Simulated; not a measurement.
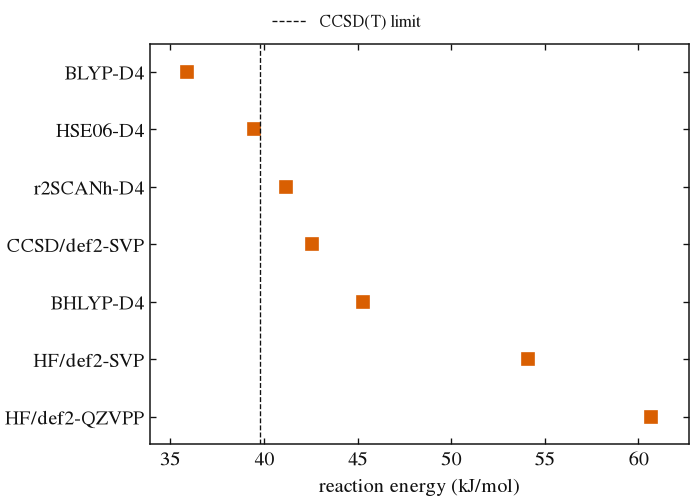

Electronic reaction energy of SnH₂BrCl ([Cl][SnH2][Br]) + CH₄S (CS) → CH₅ClSSn (C[S][SnH2][Cl]) + HBr (Br) (SMILES in brackets) at several levels (functionals in def2-TZVPP unless a basis is named), isolated molecules at PBE0-D4 triple-zeta geometries, minima by their frequencies, no zero-point or thermal terms. The line is frozen-core CCSD(T) at the basis limit (MP2 extrapolated from triple and quadruple zeta, plus CCSD(T) less MP2 in a smaller set). The distance of CCSD/def2-SVP and HF/def2-SVP to the limit includes basis error. Core potentials past Kr.

Which level comes closest to the line (CCSD(T) limit), and which misses most?

Answer. Closest HSE06-D4 (39.5 kJ/mol), against 39.8 kJ/mol; farthest HF/def2-QZVPP (60.7 kJ/mol).

Give the values.

Answer.
| level | kJ/mol | less CCSD(T) limit |
| --- | --- | --- |
| BLYP-D4 | 35.9 | −3.9 |
| HSE06-D4 | 39.5 | −0.3 |
| r2SCANh-D4 | 41.2 | 1.4 |
| CCSD/def2-SVP | 42.6 | 2.8 |
| BHLYP-D4 | 45.3 | 5.5 |
| HF/def2-SVP | 54.1 | 14.3 |
| HF/def2-QZVPP | 60.7 | 20.9 |
| CCSD(T) limit | 39.8 | 0.0 |

Known limits of this run: no scalar relativity up to krypton; outer-core shells are correlated without core-valence functions, which makes the correlated values less sure; spin-orbit coupling is left out, and with Sn it can shift these values; one conformer of each flexible molecule.
